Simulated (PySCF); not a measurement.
# NMR shielding calculation of C6H16SSi

System: C6H16SSi.
Method: GIAO BP86/def2-SVP NMR shielding, non-relativistic, gas phase (PySCF 2.14.0).

The geometry comes from this level: GFN1-xTB. Figures and captions count atoms from 1; the log counts them from 0 in places.

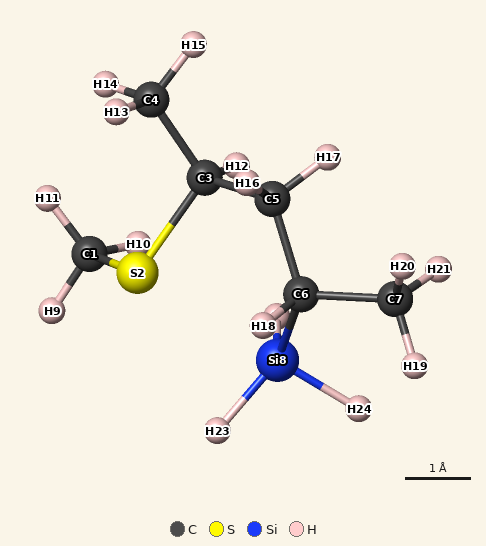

*The structure (ball-and-stick view, seen at a tilt; atoms are numbered from 1 in the order of the input).*

Bond lengths as drawn: C–C 1.52 to 1.55 Å, C–H 1.09 to 1.11 Å, C–S 1.81 to 1.83 Å, C–Si 1.95 Å and H–Si 1.45 to 1.48 Å.

### The input
```
{"job": {"xc": "BP86", "basis": "def2-SVP", "kind": "nmr", "pop": false}, "charge": 0, "multiplicity": 1}
C      2.377018    -0.305313    -1.778965
S      1.341193     0.658795    -0.649478
C      0.790435    -0.624896     0.525421
C      1.892516    -0.975171     1.516626
C     -0.460386    -0.082835     1.227698
C     -1.344103     0.819044     0.324177
C     -2.814556     0.684481     0.777755
Si    -1.077847     0.674831    -1.599478
H      2.687444     0.373151    -2.569524
H      1.826903    -1.139969    -2.209987
H      3.254693    -0.674695    -1.254701
H      0.525354    -1.518437    -0.052839
H      2.210015    -0.086159     2.061400
H      2.755775    -1.395497     1.000785
H      1.522292    -1.712175     2.230612
H     -0.154655     0.481208     2.115713
H     -1.042074    -0.943261     1.574852
H     -1.056067     1.856942     0.579196
H     -3.443313     1.403637     0.250442
H     -2.902618     0.877695     1.849193
H     -3.197547    -0.317490     0.575844
H     -0.663019    -0.599571    -2.158607
H     -0.557092     1.851835    -2.268308
H     -2.482096     0.713613    -2.060269
```

The first line tells a small driver script what to run in PySCF; the rest is the geometry in Å.

Hardware: 1 CPU thread, shared host.

Command:
```bash
OMP_NUM_THREADS=1 python <driver script> task.json out
```

### Log
```
coarse grid: 19688 points
cycle   1  E = -925.3413868716  dE =  2.959e-01  |g| = 5.882e-01  |ddm| = 4.820e+00
cycle   2  E = -925.2194332544  dE =  1.220e-01  |g| = 8.947e-01  |ddm| = 1.774e+00
cycle   3  E = -925.4419331983  dE = -2.225e-01  |g| = 1.121e-01  |ddm| = 1.153e+00
cycle   4  E = -925.4451585180  dE = -3.225e-03  |g| = 5.074e-02  |ddm| = 2.403e-01
cycle   5  E = -925.4458196720  dE = -6.612e-04  |g| = 1.246e-02  |ddm| = 6.877e-02
cycle   6  E = -925.4458570012  dE = -3.733e-05  |g| = 4.709e-03  |ddm| = 2.265e-02
cycle   7  E = -925.4458631631  dE = -6.162e-06  |g| = 9.009e-04  |ddm| = 7.543e-03
final grid: 176872 points
cycle   8  E = -925.5912276969  dE = -6.238e-05  |g| = 6.982e-03  |ddm| = 5.032e-02
cycle   9  E = -925.5912062110  dE =  2.149e-05  |g| = 1.113e-02  |ddm| = 1.884e-02
cycle  10  E = -925.5912399870  dE = -3.378e-05  |g| = 1.168e-03  |ddm| = 1.300e-02
cycle  11  E = -925.5912403151  dE = -3.281e-07  |g| = 2.626e-04  |ddm| = 1.967e-03
cycle  12  E = -925.5912403574  dE = -4.233e-08  |g| = 8.929e-05  |ddm| = 3.828e-04
cycle  13  E = -925.5912403597  dE = -2.240e-09  |g| = 2.490e-05  |ddm| = 1.685e-04
cycle  14  E = -925.5912403598  dE = -1.569e-10  |g| = 7.148e-06  |ddm| = 4.278e-05
```

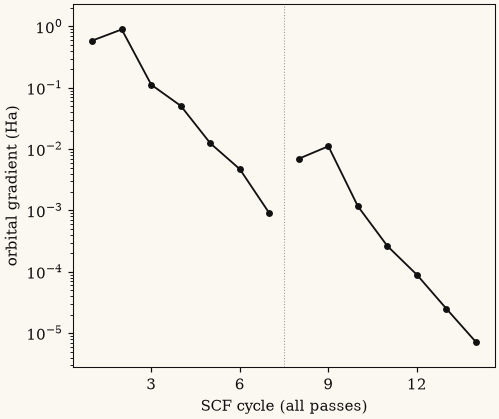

*Convergence of the self-consistent field: orbital gradient against the SCF cycle. The dotted line marks the change from a coarse to the final integration grid.*

The first 7 cycles use a coarse grid, the final grid takes over at cycle 8, and the field converges after 14 cycles in all.

```
converged SCF energy = -925.5912403598

GIAO shielding tensors (ppm)
atom      isotropic    diamagn.    paramagn.     s11        s22        s33       span
  0 C      173.136     247.668     -74.532    152.975    169.483    196.949     43.974
  1 S      547.652    1059.740    -512.088    447.057    511.043    684.858    237.801
  2 C      136.031     252.568    -116.538    109.488    133.812    164.792     55.305
  3 C      169.268     245.987     -76.719    154.055    164.104    189.645     35.590
  4 C      150.821     248.586     -97.765    123.743    147.791    180.930     57.187
  5 C      168.380     248.600     -80.220    146.428    170.427    188.285     41.857
  6 C      168.306     242.625     -74.319    153.470    165.275    186.175     32.705
  7 Si     494.520     879.489    -384.969    448.132    466.993    568.435    120.303
  8 H       29.991      29.671       0.320     24.866     26.725     38.381     13.515
  9 H       30.281      31.788      -1.507     25.861     28.426     36.556     10.695
 10 H       29.609      30.242      -0.632     23.804     28.124     36.901     13.097
 11 H       29.276      36.238      -6.963     27.456     28.133     32.239      4.783
 12 H       30.720      31.216      -0.496     27.399     28.775     35.987      8.587
 13 H       30.328      30.629      -0.301     25.006     29.670     36.308     11.303
 14 H       30.428      29.624       0.805     25.807     28.002     37.475     11.668
 15 H       29.977      33.473      -3.496     25.220     30.398     34.311      9.091
 16 H       30.088      33.736      -3.648     25.383     30.360     34.521      9.138
 17 H       29.840      32.499      -2.659     26.157     29.208     34.155      7.998
 18 H       30.337      27.859       2.478     25.620     28.076     37.317     11.697
 19 H       30.528      28.299       2.229     26.055     28.584     36.945     10.890
 20 H       30.750      30.196       0.553     27.035     28.904     36.310      9.275
 21 H       27.793      32.632      -4.839     23.483     28.545     31.353      7.870
 22 H       27.140      31.736      -4.596     22.288     26.905     32.226      9.938
 23 H       27.728      31.010      -3.282     23.093     26.179     33.912     10.818
```

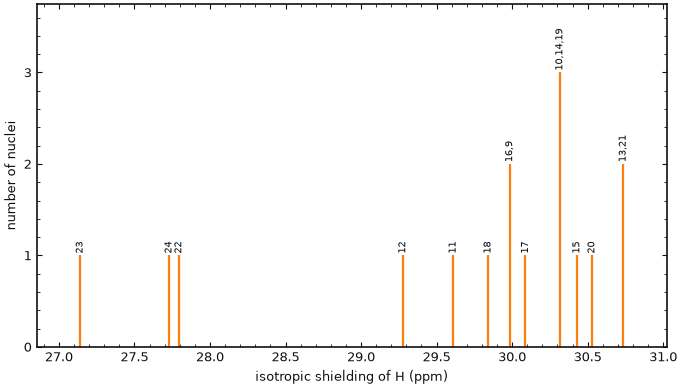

*Isotropic shieldings of the hydrogen nuclei in this fixed geometry, labelled by atom number; shielding grows to the right, so chemical shift grows to the left.*

The least shielded is H23 (27.1 ppm), the most shielded H21 (30.7 ppm).

### Summary

```tsv
quantity	value
outcome	converged
total energy	−925.591240 hartree
HOMO	−5.25 eV
LUMO	−0.11 eV
dipole moment	3.35 D
isotropic shielding, C	136.0 to 173.1 ppm
isotropic shielding, S	547.7 ppm
isotropic shielding, Si	494.5 ppm
isotropic shielding, H	27.1 to 30.7 ppm
wall time	53 s
peak memory	0.77 GiB
```

Hardware used: one thread of Intel Xeon at 2.6 GHz. The machine was shared with other jobs.
